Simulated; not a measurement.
# TaCdS3: structure types compared, part 2 of 4

Which of 2 starting structures gives the lowest energy for TaCdS3? Each is relaxed alike.

DFT PBE, scalar-relativistic, plane waves, PAW.

## Step 3: Rough relaxation on the coarse mesh (candidate A)

Contents of input.yaml:

```yaml
crystal:
  lattice:
    - [4.4480024363, 0.0, 0.0]
    - [0.0, 4.4480024363, 0.0]
    - [0.0, 0.0, 4.5037418152]
  atoms:
    - { symbol: Ta, position: [0.0, 0.0, 0.0], spin: 1.66 }
    - { symbol: Cd, position: [0.5, 0.5, 0.515] }
    - { symbol: S, position: [0.5, 0.5, 0.975] }
    - { symbol: S, position: [0.0, 0.5, 0.485], spin: -0.11 }
    - { symbol: S, position: [0.5, 0.0, 0.485], spin: -0.11 }
basis:
  ecutwfc: 420
kpoints:
  mp_grid: { grid: [4, 4, 4] }
hamiltonian:
  xc: pbe
scf:
  occupations: { method: gaussian, width: 0.1 }
  lower_state_search: "off"
output:
  forces: true
  stress: true
  eigenvalues: true
  populations: true
magnetization:
  spin_polarized: true
relax:
  adjacent_minimum: "off"
  f_tol: 0.04
  max_steps: 70
  cell: { stress_tol: 0.4 }
```

On the command line:

```
$ dft run input.yaml --threads 1 --pin off --max-ram 2560MiB --backend cpu --events-out ev --progress --plain --runs-dir out
```

Log:

```text
Warning: RAYON_NUM_THREADS=1 ignored (pool sized by the plan → 1); use --threads N
Engine: dft, x86_64-unknown-linux-gnu
Pseudopotentials: kind: paw
Pseudopotential: Ta, paw, valence charge 13, recommended cutoff 420 eV (normal), Ta.paw
Pseudopotential: Cd, paw, valence charge 20, recommended cutoff 420 eV (normal), Cd.paw
Pseudopotential: S, paw, valence charge 6, recommended cutoff 420 eV (normal), S.paw
Functional definition: PBE
  parameter kappa = 0.804
  parameter beta = 0.06672455060314922
  exchange = pbe_x(kappa = kappa, mu = beta*pi^2/3)
  correlation = pbe_c(beta = beta)
Crystal: 5 atoms, lattice volume = 89.105 Å³
Basis set: ecut = 420 eV, 1759 PW (Γ), exchange–correlation on 60×60×64 points (8 copies of the dense FFT grid, shifted against one another)
Bands: 32, of which v1, the nominal top of the filled ones, is band 26 counted from 1 (25 counted from 0)
Symmetry: 8 space group operations
Space group: P4mm (ITA 99), of the structure as read, at distance tolerance 4.5e-5 Å
Magnetic group: BNS 99.163 (UNI 823), of the structure as read, at distance tolerance 4.5e-5 Å
k-points: 18 of 64 (time reversal used)
Non-local potential: Ta, projectors of the file, l = 0: 3, l = 1: 2, l = 2: 2, l = 3: 1
Non-local potential: Cd, projectors of the file, l = 0: 3, l = 1: 2, l = 2: 2, l = 3: 1
Non-local potential: S, projectors of the file, l = 0: 2, l = 1: 2, l = 2: 2
PAW form: soft (Blöchl's): semilocal exchange-correlation on the pseudo side does not see the compensation charge
PAW one-centre angular grid: Ta, 590 points (default); XC on 64 Gauss nodes
PAW one-centre angular grid: Cd, 590 points (default); XC on 64 Gauss nodes
PAW one-centre angular grid: S, 110 points (default); XC on 64 Gauss nodes
Initial density: superposition of atomic densities (chi_scale 0.1, normalization cell, long waves kept (reshape's long-wave potential 0.00 eV rms))
Starting moments: Σ|m| = 1.88 μB on 3 of 5 sites
Initial wavefunctions: pseudopotential atomic-orbital guess
Functional: x = pbe(κ = 0.804, μ = 0.2195149727645171), c = pbe(β = 0.06672455060314922)
iter 1 solved again at ethr=1.90e-3 eV; its pass at ethr=3.10e-3 eV (dr2=9.67e-1 eV) is discarded
SCF iter   1: F=—  HF=-20885.311482 eV  |F-HF|=—  |Δ(HF+E_count)|=         —  Δρ=2.64e-2 (↑2.45e-2 ↓2.64e-2)  dr2=9.75e-1  dr2_m=3.63e-1  M=1.190 μB ∫|m|=1.557 μB  β_m=0.30  ethr=1.90e-3  ⟨swp⟩=1.0  Hψ=5998  notcnv=0
preconditioner: auto → Kerker (q_TF=auto, 2.486 Å⁻¹)  [metal: Δε(μ)=0.016 eV  Ē_g=8.768 eV  σ=0.100 eV  W_gap=0.09  n_scr=26 (ndim 8)  ℏωp=23.3 eV  f_vac=0.000  D(μ)=4.65/eV (n_scr^D=32)]
spin=Collinear: Kerker preconditioning applied to the charge; magnetization (m = ρ↑ − ρ↓) channel mixes plain (no charge-response kernel on spin).
SCF iter   2: F=—  HF=-20885.296878 eV  |F-HF|=—  |Δ(HF+E_count)|=   1.46e-2  Δρ=1.94e-2 (↑1.32e-2 ↓1.94e-2)  dr2=1.80e-1  dr2_m=1.59e-1  M=1.303 μB ∫|m|=1.720 μB  β_m=0.30  ethr=1.90e-3  ⟨swp⟩=1.5  Hψ=1235  notcnv=0
SCF iter   3: F=—  HF=-20885.326384 eV  |F-HF|=—  |Δ(HF+E_count)|=   2.95e-2  Δρ=1.39e-2 (↑9.54e-3 ↓1.39e-2)  dr2=1.02e-1  dr2_m=7.89e-2  M=1.370 μB ∫|m|=1.815 μB  β_m=0.30  ethr=3.52e-4  ⟨swp⟩=1.0  Hψ=1272  notcnv=0
SCF iter   4: F=—  HF=-20885.342231 eV  |F-HF|=—  |Δ(HF+E_count)|=   1.58e-2  Δρ=7.52e-3 (↑7.52e-3 ↓7.02e-3)  dr2=2.81e-3  dr2_m=4.23e-2  M=1.417 μB ∫|m|=1.896 μB  β_m=1.00  ethr=1.99e-4  ⟨swp⟩=2.1  Hψ=2055  notcnv=0
SCF iter   5: F=—  HF=-20885.388281 eV  |F-HF|=—  |Δ(HF+E_count)|=   4.61e-2  Δρ=2.89e-3 (↑2.89e-3 ↓2.30e-3)  dr2=3.00e-3  dr2_m=4.95e-3  M=1.539 μB ∫|m|=2.151 μB  β_m=1.00  ethr=5.50e-6  ⟨swp⟩=2.1  Hψ=2201  notcnv=0  defer=4
SCF iter   6: F=—  HF=-20885.400170 eV  |F-HF|=—  |Δ(HF+E_count)|=   1.19e-2  Δρ=1.60e-3 (↑1.60e-3 ↓1.37e-3)  dr2=7.27e-4  dr2_m=1.66e-3  M=1.573 μB ∫|m|=2.295 μB  β_m=1.00  ethr=5.50e-6  ⟨swp⟩=2.0  Hψ=1965  notcnv=0  defer=6
SCF iter   7: F=—  HF=-20885.403441 eV  |F-HF|=—  |Δ(HF+E_count)|=   3.27e-3  Δρ=8.88e-4 (↑8.88e-4 ↓7.54e-4)  dr2=2.52e-4  dr2_m=5.03e-4  M=1.583 μB ∫|m|=2.374 μB  β_m=1.00  ethr=1.43e-6  ⟨swp⟩=2.1  Hψ=1941  notcnv=0  defer=6
SCF iter   8: F=—  HF=-20885.404260 eV  |F-HF|=—  |Δ(HF+E_count)|=   8.19e-4  Δρ=5.74e-4 (↑5.74e-4 ↓3.23e-4)  dr2=2.62e-4  dr2_m=1.50e-4  M=1.587 μB ∫|m|=2.417 μB  β_m=0.30  ethr=4.95e-7  ⟨swp⟩=2.0  Hψ=1886  notcnv=0  defer=8
Mixer restart at iter 8: flushing history
spin-set hold released at iteration 8 (site moments contracting): the magnetisation degrees of freedom join the quasi-Newton model from the next iteration; the mixer history was flushed
SCF iter   9: F=—  HF=-20885.404314 eV  |F-HF|=—  |Δ(HF+E_count)|=   5.40e-5  Δρ=3.95e-4 (↑3.95e-4 ↓2.95e-4)  dr2=6.26e-5  dr2_m=8.94e-5  M=1.585 μB ∫|m|=2.421 μB  β_m=0.65  ethr=4.95e-7  ⟨swp⟩=1.1  Hψ=1157  notcnv=0  defer=8
SCF iter  10: F=—  HF=-20885.404454 eV  |F-HF|=—  |Δ(HF+E_count)|=   1.39e-4  Δρ=3.25e-4 (↑3.25e-4 ↓8.13e-5)  dr2=1.92e-4  dr2_m=3.01e-5  M=1.586 μB ∫|m|=2.440 μB  β_m=0.60  ethr=1.23e-7  ⟨swp⟩=2.0  Hψ=1894  notcnv=0  defer=8
SCF iter  11: F=—  HF=-20885.404461 eV  |F-HF|=—  |Δ(HF+E_count)|=   7.77e-6  Δρ=1.14e-4 (↑1.14e-4 ↓7.25e-5)  dr2=7.84e-6  dr2_m=6.44e-6  M=1.584 μB ∫|m|=2.443 μB  β_m=0.80  ethr=1.23e-7  ⟨swp⟩=2.0  Hψ=1282  notcnv=0  defer=10
SCF iter  12: F=—  HF=-20885.404434 eV  |F-HF|=—  |Δ(HF+E_count)|=   2.77e-5  Δρ=1.38e-5 (↑1.38e-5 ↓1.27e-5)  dr2=1.81e-7  dr2_m=8.88e-8  M=1.583 μB ∫|m|=2.450 μB  β_m=0.77  ethr=1.54e-8  ⟨swp⟩=2.0  Hψ=1889  notcnv=0  defer=10
iter 13 did not close the SCF: its close was put off for a magnetic moment that had not settled (scf_convergence_deferred on its scf_iter line)
SCF iter  13: F=-20885.404434 eV  HF=-20885.404434 eV  |F-HF|=8.00e-9  |Δ(HF+E_count)|=   1.20e-7  Δρ=3.84e-6 (↑3.84e-6 ↓3.19e-6)  dr2=2.29e-8  dr2_m=4.02e-9  M=1.583 μB ∫|m|=2.450 μB  β_m=0.76  ethr=1.96e-10  ⟨swp⟩=6.1  Hψ=4692  notcnv=0
iter 14 did not close the SCF: its close was put off until two iterations running show no level that it waits for move by more than its bar (scf_convergence_deferred on its scf_iter line)
SCF iter  14: F=-20885.404434 eV  HF=-20885.404434 eV  |F-HF|=1.41e-9  |Δ(HF+E_count)|=   4.01e-9  Δρ=1.71e-6 (↑1.71e-6 ↓1.44e-6)  dr2=5.52e-9  dr2_m=1.20e-9  M=1.583 μB ∫|m|=2.450 μB  β_m=0.88  ethr=4.50e-11  ⟨swp⟩=2.0  Hψ=3789  notcnv=0
SCF iter  15: F=-20885.404434 eV  HF=-20885.404434 eV  |F-HF|=7.28e-11  |Δ(HF+E_count)|=   2.71e-9  Δρ=3.42e-7 (↑3.42e-7 ↓1.86e-7)  dr2=1.08e-10  dr2_m=3.61e-11  M=1.582 μB ∫|m|=2.450 μB  ethr=1.08e-11  ⟨swp⟩=2.0  Hψ=3116  notcnv=0
SCF 1 converged in 15 iterations: F = -20885.404434 eV  dr2 = 1.08e-10
relax step   1: F+E_penalty+E_count = -20885.40443374 eV  Δ(F+E_penalty+E_count) = +0.000e0 eV  max|allowed force component| = 6.337e0 eV/Å  Δτ_max = 0.0000 Å  P = +28.713 GPa  Ω = 89.105 Å³  (15 SCF iters, dr2 threshold 1.00e-7 eV, accepted)
[... from here on, the SCF cycles and remarks between the steps are left out ...]
relax step   2: F+E_penalty+E_count = -20887.37574503 eV  Δ(F+E_penalty+E_count) = -1.971e0 eV  max|allowed force component| = 1.419e0 eV/Å  Δτ_max = 0.1208 Å  P = +7.486 GPa  Ω = 102.669 Å³  energy of the carried Pulay correction = -3.097e-3 eV  (11 SCF iters, dr2 threshold 5.00e-7 eV, accepted)
relax step   3: F+E_penalty+E_count = -20888.21004530 eV  Δ(F+E_penalty+E_count) = -8.343e-1 eV  max|allowed force component| = 3.252e0 eV/Å  Δτ_max = 0.1934 Å  P = +3.778 GPa  Ω = 107.151 Å³  energy of the carried Pulay correction = -4.027e-3 eV  (10 SCF iters, dr2 threshold 5.00e-7 eV, accepted)
relax step   4: F+E_penalty+E_count = -20889.33744733 eV  Δ(F+E_penalty+E_count) = -1.127e0 eV  max|allowed force component| = 3.503e0 eV/Å  Δτ_max = 0.1967 Å  P = +2.685 GPa  Ω = 109.307 Å³  energy of the carried Pulay correction = -4.460e-3 eV  (9 SCF iters, dr2 threshold 5.00e-7 eV, accepted)
relax step   5: F+E_penalty+E_count = -20890.36191546 eV  Δ(F+E_penalty+E_count) = -1.024e0 eV  max|allowed force component| = 2.269e0 eV/Å  Δτ_max = 0.1950 Å  P = +2.689 GPa  Ω = 111.309 Å³  energy of the carried Pulay correction = -4.854e-3 eV  (8 SCF iters, dr2 threshold 5.00e-7 eV, accepted)
relax step   6: F+E_penalty+E_count = -20891.13956526 eV  Δ(F+E_penalty+E_count) = -7.776e-1 eV  max|allowed force component| = 1.708e0 eV/Å  Δτ_max = 0.1313 Å  P = +0.711 GPa  Ω = 114.256 Å³  energy of the carried Pulay correction = -5.419e-3 eV  (11 SCF iters, dr2 threshold 5.00e-7 eV, accepted)
relax step   7: F+E_penalty+E_count = -20891.87326816 eV  Δ(F+E_penalty+E_count) = -7.337e-1 eV  max|allowed force component| = 1.322e0 eV/Å  Δτ_max = 0.1284 Å  P = +1.369 GPa  Ω = 116.133 Å³  energy of the carried Pulay correction = -5.771e-3 eV  (9 SCF iters, dr2 threshold 5.00e-7 eV, accepted)
relax step   8: F+E_penalty+E_count = -20892.29878280 eV  Δ(F+E_penalty+E_count) = -4.255e-1 eV  max|allowed force component| = 5.982e-1 eV/Å  Δτ_max = 0.0843 Å  P = -0.833 GPa  Ω = 118.263 Å³  energy of the carried Pulay correction = -6.162e-3 eV  (8 SCF iters, dr2 threshold 5.00e-7 eV, accepted)
relax step   9: F+E_penalty+E_count = -20892.69648943 eV  Δ(F+E_penalty+E_count) = -3.977e-1 eV  max|allowed force component| = 1.726e-1 eV/Å  Δτ_max = 0.0802 Å  P = -0.943 GPa  Ω = 116.649 Å³  energy of the carried Pulay correction = -5.866e-3 eV  (8 SCF iters, dr2 threshold 5.00e-7 eV, accepted)
relax step  10: F+E_penalty+E_count = -20892.95901068 eV  Δ(F+E_penalty+E_count) = -2.625e-1 eV  max|allowed force component| = 2.754e-1 eV/Å  Δτ_max = 0.0553 Å  P = -0.764 GPa  Ω = 112.412 Å³  energy of the carried Pulay correction = -5.067e-3 eV  (8 SCF iters, dr2 threshold 5.00e-7 eV, accepted)
relax step  11: F+E_penalty+E_count = -20892.93616080 eV  Δ(F+E_penalty+E_count) = +2.285e-2 eV  max|allowed force component| = 7.418e-1 eV/Å  Δτ_max = 0.0503 Å  P = +1.543 GPa  Ω = 110.177 Å³  energy of the carried Pulay correction = -4.632e-3 eV  (7 SCF iters, dr2 threshold 5.00e-7 eV, rejected (line search))
relax step  12: F+E_penalty+E_count = -20892.97899676 eV  Δ(F+E_penalty+E_count) = -1.999e-2 eV  max|allowed force component| = 1.810e-1 eV/Å  Δτ_max = 0.0161 Å  P = +0.194 GPa  Ω = 110.745 Å³  energy of the carried Pulay correction = -4.743e-3 eV  (9 SCF iters, accepted)
relax step  13: F+E_penalty+E_count = -20892.98397360 eV  Δ(F+E_penalty+E_count) = -4.977e-3 eV  max|allowed force component| = 2.898e-2 eV/Å  Δτ_max = 0.0122 Å  P = -0.097 GPa  Ω = 110.807 Å³  energy of the carried Pulay correction = -4.756e-3 eV  (6 SCF iters, dr2 threshold 5.00e-7 eV, accepted)
relax step  14: F+E_penalty+E_count = -20893.33679177 eV  Δ(F+E_penalty+E_count) = -3.528e-1 eV  max|allowed force component| = 1.364e-2 eV/Å  Δτ_max = 0.0000 Å  P = +3.453 GPa  Ω = 110.807 Å³  stress off target by 9.36e0 GPa  SCF on the basis re-selected at this cell (its energy is not comparable with the rows above)  (8 SCF iters)
relax step  15: F+E_penalty+E_count = -20893.48412858 eV  Δ(F+E_penalty+E_count) = -1.473e-1 eV  max|allowed force component| = 9.020e-2 eV/Å  Δτ_max = 0.0197 Å  P = +2.081 GPa  Ω = 113.196 Å³  energy of the carried Pulay correction = -4.652e-4 eV  (7 SCF iters, dr2 threshold 5.00e-7 eV, accepted)
relax step  16: F+E_penalty+E_count = -20893.59939908 eV  Δ(F+E_penalty+E_count) = -1.153e-1 eV  max|allowed force component| = 9.861e-2 eV/Å  Δτ_max = 0.0260 Å  P = +1.068 GPa  Ω = 114.743 Å³  energy of the carried Pulay correction = -8.075e-4 eV  (7 SCF iters, dr2 threshold 5.00e-7 eV, accepted)
relax step  17: F+E_penalty+E_count = -20893.62740429 eV  Δ(F+E_penalty+E_count) = -2.801e-2 eV  max|allowed force component| = 1.097e-1 eV/Å  Δτ_max = 0.0148 Å  P = +0.225 GPa  Ω = 116.499 Å³  energy of the carried Pulay correction = -1.204e-3 eV  (7 SCF iters, dr2 threshold 5.00e-7 eV, accepted)
relax step  18: F+E_penalty+E_count = -20893.62816876 eV  Δ(F+E_penalty+E_count) = -7.645e-4 eV  max|allowed force component| = 1.479e-2 eV/Å  Δτ_max = 0.0046 Å  P = -0.060 GPa  Ω = 116.921 Å³  energy of the carried Pulay correction = -1.299e-3 eV  (5 SCF iters, dr2 threshold 5.00e-7 eV, accepted)
relax step  19: F+E_penalty+E_count = -20893.63001449 eV  Δ(F+E_penalty+E_count) = -1.846e-3 eV  max|allowed force component| = 1.501e-2 eV/Å  Δτ_max = 0.0000 Å  P = -0.056 GPa  Ω = 116.921 Å³  stress off target by 6.46e-2 GPa  SCF on the basis re-selected at this cell (its energy is not comparable with the rows above)  (5 SCF iters)
basis re-selected at this cell: Δ(F+E_penalty+E_count) = -1.846e-3 eV, ΔP = +0.004 GPa vs the last step (what re-selecting the basis moved, of the pressure what is left beyond the Pulay correction that the steps carried, after the strain that the cell walked since its last selection, with what the two solves' SCF thresholds leave and, on support functions, any second-order correction that the steps lacked; it is no measure of the basis error at this ecutwfc). This SCF's stress stands 6.46e-2 GPa from its target on what of the cell is left free (relax.cell.stress_tol is 4.00e-1 GPa) and its largest allowed force component is 1.50e-2 eV/Å (relax.f_tol is 4.00e-2 eV/Å): within both
SCF converged after 5 iterations
Magnetization: 1.0328 μB (26.0164 up, 24.9836 down)
Absolute magnetization: 1.2090 μB (∫|ρ↑−ρ↓|, with the PAW one-centre terms)
Spin contamination: 0.0118 ħ² per cell (⟨S²⟩ above its minimum at these occupations)
Per-site moments (μB) at R_I (Å): [(0.566023355070597, 1.0110206084677926), (0.00942775843918893, 1.0025090907094822), (-0.008383909715805587, 1.0025090907094822), (-0.021923995664635883, 1.0110206084677926), (-0.02192399566463594, 1.0110206084677926)]
Free energy (F): -20893.630014 eV
Harris-Foulkes:  -20893.630014 eV  (|F-HF|=5.86e-9)
Internal energy: -20893.627564 eV  (E = F + TS)
E sigma→0 (E₀):  -20893.628789 eV
Entropy (-TS):   -0.002450 eV (-0.490 meV/atom)
Fermi energy:    8.591574 eV
--- Per-component energies (eV) ---
  E_band       = -731.352014
  E_kinetic    = 1189.616596
  E_local      = -5666.441142  (includes V_loc(G=0)·N_el)
  E_nonlocal   = 133.396999
  E_hartree    = 2482.767109
  E_xc         = -685.071673
  E_vxc        = -686.060038  (∫ρ·V_xc dr)
  E_paw        = -14280.357958  (= ΣΔE_a)
  E_vpaw       = -667.399697  (= ΣTr[D̂ρ^β])
  E_aug_tail   = 0.000170  (compensation charges beyond the density's cutoff)
  E_ewald      = -4067.537665
  E_smearing   = -0.002450  (= −TS)
  E_closure    = -0.000000  (closes the sum)
  Σ components = -20893.630014   (vs F -20893.630014, Δ=0.00e0)
--- Forces (eV/Å), atoms counted from 1 ---
  atom   1  Ta    -0.00000000    -0.00000000    -0.00088365
  atom   2  Cd    -0.00000000    -0.00000000     0.01218346
  atom   3  S      0.00000000     0.00000000    -0.01501416
  atom   4  S      0.00000000     0.00000000     0.00185750
  atom   5  S     -0.00000000    -0.00000000     0.00185750
  max |Σ_I F_I| component: 6.55e-7 eV/Å
--- Stress (GPa, compression-positive) ---
       -0.064591       0.000000       0.000000
        0.000000      -0.064591       0.000000
        0.000000       0.000000      -0.038184
  P = ⅓ Tr σ = -0.0558 GPa (-0.558 kbar)
--- Band table (eV; the first three rows and the last of 36) ---
  k-point 0 ↑: bands = ["-94.0546", "-60.7731", "-55.1395", "-55.1395", "-55.0944", "-27.3307", "-27.2942", "-27.2942", "-6.2773", "-3.8939", "-3.5535", "-0.2400", "-0.2400", "-0.0429", "-0.0330", "0.0468", "1.9754", "3.1722", "3.1722", "5.2320", "6.0548", "6.0548", "6.4933", "7.5148", "8.1264", "8.1264", "8.1834", "9.1023", "11.6203", "11.6203", "11.9196", "12.0844"]
[... 3 lines left out ...]
--- Relaxed structure (17 steps of the walk, 16 accepted, 2 SCFs on fresh bases) ---
  F+E_penalty+E_count = -20893.63001449 eV   max|allowed force component| = 1.501e-2 eV/Å   (the final SCF, on the basis selected at the relaxed cell)
  cell:  # Å, volume = 116.9210 Å³
    - [4.190851022559454, 9.589758420701455e-35, 3.9179276970067604e-16]
    - [9.589758420701455e-35, 4.190851022559454, 6.71283089449102e-34]
    - [3.9670245353142323e-16, 6.796951582390396e-34, 6.657146638458761]
  atoms:
    - { symbol: Ta, position: [3.2721057930126543e-17, 1.1171080339273302e-33, 0.16633000049851868] }
    - { symbol: Cd, position: [0.5, 0.5, 0.6069911192136502] }
    - { symbol: S, position: [0.5, 0.5, 0.9720612010932472] }
    - { symbol: S, position: [-2.5119881225150942e-17, 0.5, 0.3573088395972922] }
    - { symbol: S, position: [0.49999999999999994, 6.170073443203281e-35, 0.35730883959729215] }
--- Löwdin populations: 5 sites ---
  site symbol       q [e]    m [muB]
     0     Ta     12.2404     1.0764
     1     Cd     18.7979     0.0276
     2      S      6.7699    -0.0109
     3      S      6.4001    -0.0516
     4      S      6.4001    -0.0516
  spilling = 0.007678 (of n_electrons = 51.000000)
```

Wall time 3.4 min (1 thread of Oxide Virtual Turin-like (Zen 5), shared host); peak memory 0.47 GiB.

Relaxation path:

```
step  E - E(step 1) (eV/cell)  largest force component (eV/Å)  pressure (GPa)  volume (Å³)
   1                   0.0000                          6.3371           28.71        89.11
   2                  -1.9713                          1.4194            7.49       102.67
   3                  -2.8056                          3.2520            3.78       107.15
   4                  -3.9330                          3.5027            2.68       109.31
   5                  -4.9575                          2.2689            2.69       111.31
   6                  -5.7351                          1.7082            0.71       114.26
   7                  -6.4688                          1.3217            1.37       116.13
   8                  -6.8943                          0.5982           -0.83       118.26
   9                  -7.2921                          0.1726           -0.94       116.65
  10                  -7.5546                          0.2754           -0.76       112.41
  11                  -7.5317                          0.7418            1.54       110.18
  12                  -7.5746                          0.1810            0.19       110.75
  13                  -7.5795                          0.0290           -0.10       110.81
  14                  -7.9324                          0.0136            3.45       110.81
  15                  -8.0797                          0.0902            2.08       113.20
  16                  -8.1950                          0.0986            1.07       114.74
  17                  -8.2230                          0.1097            0.22       116.50
  18                  -8.2237                          0.0148           -0.06       116.92
  19                  -8.2256                          0.0150           -0.06       116.92
```

Step 1 is the start. Steps 14, 19 each repeat the geometry before them on a plane-wave basis chosen anew, so the energy can jump there without any move. Step 11 was tried and not accepted.

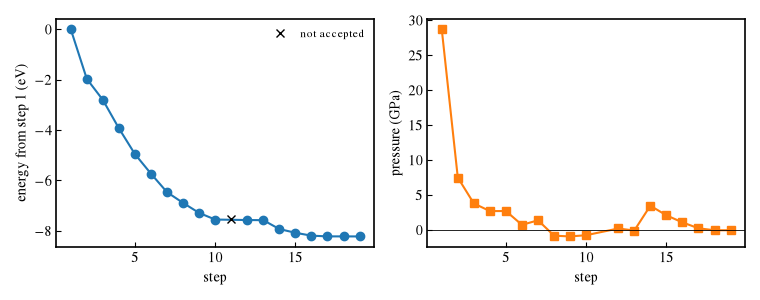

Energy and pressure along the relaxation.

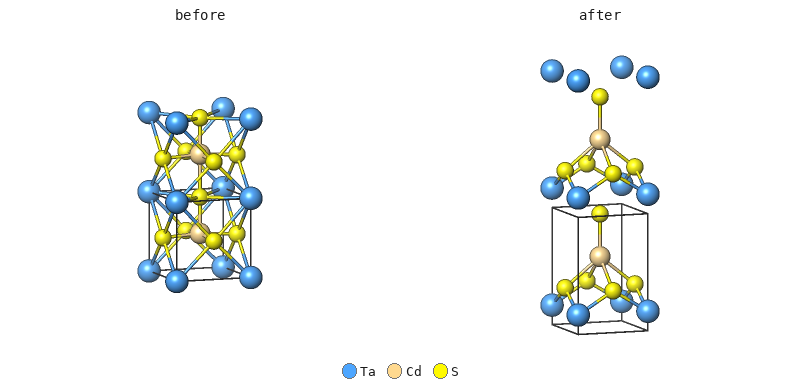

The structure before (left) and after (right) the relaxation, drawn at the same scale.

|  | before | after | change |
| --- | --- | --- | --- |
| a (Å) | 4.448 | 4.191 | -5.8 % |
| b (Å) | 4.448 | 4.191 | -5.8 % |
| c (Å) | 4.504 | 6.657 | +47.8 % |
| volume (Å³/atom) | 17.82 | 23.38 | +31.2 % |
| shortest distance (Å) | 2.072 | 2.430 | +17.3 % |
| space group (0.01 Å) | P4mm | P4mm | same |

The end holds layers, chains or molecules that no bond joins, and this functional has no dispersion term, so the space between them comes out too large.

The run keeps the 8 symmetry operations of the start, so it could not have lowered the symmetry.

Per atom:

```csv
atom,moment in the atom's sphere (μB),Löwdin electrons
Ta1,0.57,12.24
Cd2,0.01,18.80
S3,-0.01,6.77
S4,-0.02,6.40
S5,-0.02,6.40
```

The Löwdin counts miss 0.39 of the 51 electrons, which the atomic orbitals do not span, so they are no charges.

(Continued in part 3 of 4.)
